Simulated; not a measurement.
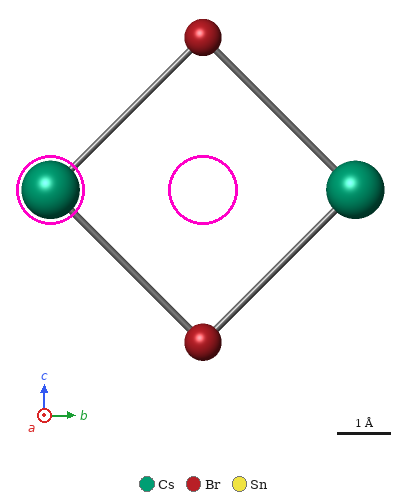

Perfect CsSnBr$_{3}$. The picture is a ball-and-stick view of the atoms within 4.6 Å of one point, in a slice 4.2 Å thick across the line of sight, seen along the a axis.

Method: DFT, PBEsol, PAW, plane waves. Settings: plane-wave cutoff 420 eV; k-point mesh 1 × 1 × 1; mesh shifted by (0.25, 0.25, 0.25); collinear spin. Fermi-Dirac smearing of 0.01 eV. A uniform background neutralises the charged cell. The axes drawn are those of the host's conventional cell.

A caesium atom is replaced by bromine and an extra caesium atom is put between the host's atoms (an interstitial), the two sites 2.9 Å apart at the ringed places, in charge state +1. The supercell has 40 sites, and the atoms are relaxed at the host's cell.

**Predict the relaxed surroundings of the defect.**

The Br atom ends with 1 Sn at 2.68 Å. The Cs atom starts at a place that has, in the undisturbed host, about 4 Br at 2.87 to 2.88 Å, 2 Cs at 2.87 to 2.88 Å around it and ends with 9 Br at 3.46 to 3.98 Å. Of the host's atoms, a bromine atom moves furthest from its site, by 1.53 Å. The Br atom itself moves about 2.88 Å from where it was put, the exact value depending on how a shift of the host is counted. The Cs atom itself moves about 2.27 Å from where it was put, the exact value depending on how a shift of the host is counted. The cell ends without a net magnetic moment.

The relaxed defect, seen from the same direction:

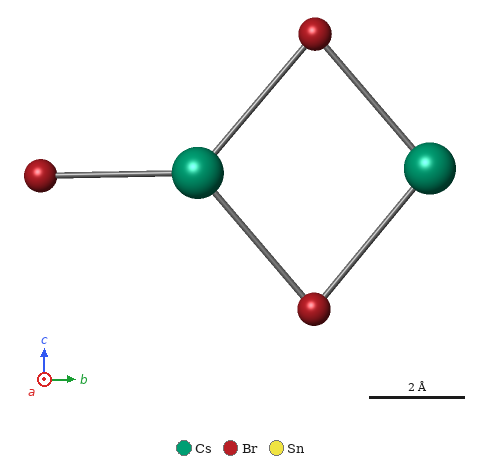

Limits of the set-up: the cell is charged, on a uniform background, and energies carry no finite-size correction.

Time and hardware: a run of the PBEsol relaxation behind this (41 atoms in its input) took 22 s on one NVIDIA GB200 GPU, with 8 threads of Arm Neoverse V2. Launch command: `dft run in.yaml --threads 8 --pin off --max-ram 118750MiB --runs-dir r --events-out ev --progress --plain --backend cuda --devices 0, --max-vram 170GiB`. The machine was shared, so the time is rough. The program was a development build.
